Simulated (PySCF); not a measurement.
# doublet CH3Cl+: UCCSD(T)/def2-TZVPP

Wanted: the energy of doublet CH3Cl+. Input form: a Python script.

The calculation is run with PySCF 2.14.0.

1 further run of the same task is left out (set aside as unsound or not needed). Runs told in other sessions of the task aren't counted.

## Step 1: The structure to begin with

CH3Cl+ has 5 atoms, charge +1, and is taken as a doublet. As SMILES of the parent species, `CCl`. The coordinates come from a PBE0-D4/def2-TZVP relaxation. That shape belongs to the parent species and isn't relaxed for this state.

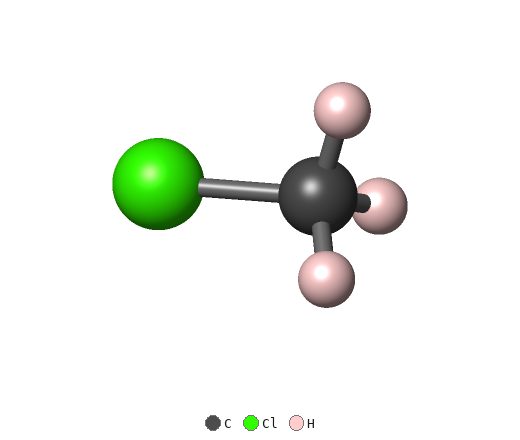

The structure, seen from a chosen angle (carbon dark grey, chlorine green, hydrogen pink).

## Step 2: The energy at UCCSD(T)/def2-TZVPP

Contents of calc.py:

```python
from pyscf import gto, scf, cc

mol = gto.M(
    atom='''
C   -0.120900   0.010000   0.051300
Cl   1.469400  -0.290800  -0.672500
H   -0.284800  -0.715400   0.844700
H   -0.880000  -0.097100  -0.720100
H   -0.133800   1.019700   0.455100
''',
    verbose=3,
    charge=1,
    basis='def2-tzvpp',
    spin=1,
    max_memory=1860,
)

mf = scf.UHF(mol)
mf.conv_tol = 1e-10
mf.kernel()
if not mf.converged:
    mf = mf.newton().run(mf.mo_coeff, mf.mo_occ)

mycc = cc.CCSD(mf, frozen=6)
mycc.kernel()
e_t = mycc.ccsd_t()
etot = mycc.e_tot + e_t
print('Final energy', etot)
```

Command:

```bash
$ OMP_NUM_THREADS=1 python calc.py
```

Standard output:

```text
converged SCF energy = -498.763983207711  <S^2> = 0.76241102  2S+1 = 2.0123728
E(UCCSD) = -499.1324999236841  E_corr = -0.3685167159736307
UCCSD(T) correction = -0.013955688795742
Final energy -499.1464556124799
```

It took 3.1 min on 1 thread of Arm Neoverse V2, shared host; peak memory 6.4 GiB.

## Step 3: What came out

At UCCSD(T)/def2-TZVPP, 6 core orbitals frozen:

| quantity | value |
| --- | --- |
| total energy | -499.14646 Eh |
| HOMO energy (Hartree–Fock orbitals) (highest over α and β) | -20.47 eV |
| LUMO energy (Hartree–Fock orbitals) (lowest over α and β) | -8.80 eV |
| correlation energy (6 core orbitals frozen) | -382.5 mEh |
| (T) correction | -13.96 mEh |
| ⟨S²⟩ of the reference determinant | 0.762 |
| T1 diagnostic | 0.021 |

Mulliken charges of the mean-field density run from -0.12 on C1 to +0.58 on Cl2. The triples make up 3.6 % of the correlation energy.
